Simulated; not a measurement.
## Ligand exchange: CHBrCl2 + GeH(CH3)Cl2 → CH2BrCl + Ge(CH3)Cl3

Species: CHBrCl2 (bromodichloromethane) `ClC(Cl)Br`, singlet; GeH(CH3)Cl2, singlet; CH2BrCl (bromochloromethane) `ClCBr`, singlet; Ge(CH3)Cl3 (trichloro(methyl)germane), singlet. The partners trade Cl for H: C–Cl and Ge–H bonds give way to C–H and Ge–Cl.

Shapes, held fixed at every level: PBE0-D4/def2-TZVP. Programs: an electronic-structure code. The zero-point and thermal change to 298 K, harmonic and unscaled (PBE0-D4/def2-TZVP), is +9.0 kJ/mol.

| level | kind | ΔH(298 K) (kJ/mol) | less CCSD(T)/def2-TZVPP | core time (sum over the molecules) |
| --- | --- | --- | --- | --- |
| HF/def2-TZVPP | Hartree–Fock | -169.9 | -17.5 | – |
| SPW92/def2-TZVPP | LDA | -133.5 | +18.9 | 23 s |
| B3LYP-D4/def2-TZVPP | global hybrid | -151.4 | +1.0 | 65 s |
| r2SCAN0-D4/def2-TZVPP | global hybrid | -156.2 | -3.8 | 73 s |
| wB97M-V/def2-TZVPP | range-separated hybrid | -150.9 | +1.5 | 2.4 min |
| wB97X-V/def2-TZVPP | range-separated hybrid | -150.5 | +1.9 | 95 s |
| CCSD/def2-TZVPP | coupled cluster or CI | -155.1 | -2.7 | – |
| CCSD(T)/def2-TZVPP | coupled cluster or CI | -152.4 | 0.0 | 18 min |

The highest level, CCSD(T)/def2-TZVPP, gives ΔH(298 K) = -152.4 kJ/mol; the levels span -169.9 to -133.5. The column of differences is taken from that level and isn't an error. No measured value is set beside it here. Relativity is left out for Br, Ge. Outer-core shells of Br, Ge are correlated, in sets that cover them unevenly. Core time is wall time times threads, on shared x86 and Arm servers, and rough.

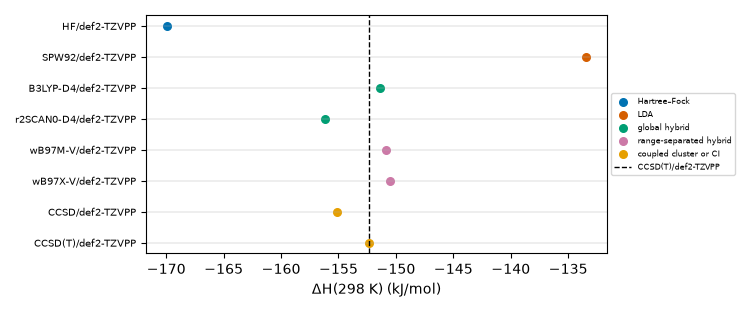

The values of the table, level by level.

Cost: 28 timed runs behind this (inputs of 5 to 8 atoms) took 0.45 s to 3.9 min of wall time each (median 4.5 s), on 4 threads of various AMD EPYC and Arm Neoverse processors (where recorded). For example: B3LYP-D4/def2-TZVPP single point (4 runs), 1.4 to 7 s each; PBE0-D4/def2-TZVP vibrational analysis (4 runs), 15 s to 2.7 min each. Each time covers all that its run computed. Some hosts were shared, so the times are rough. The program was a development build.
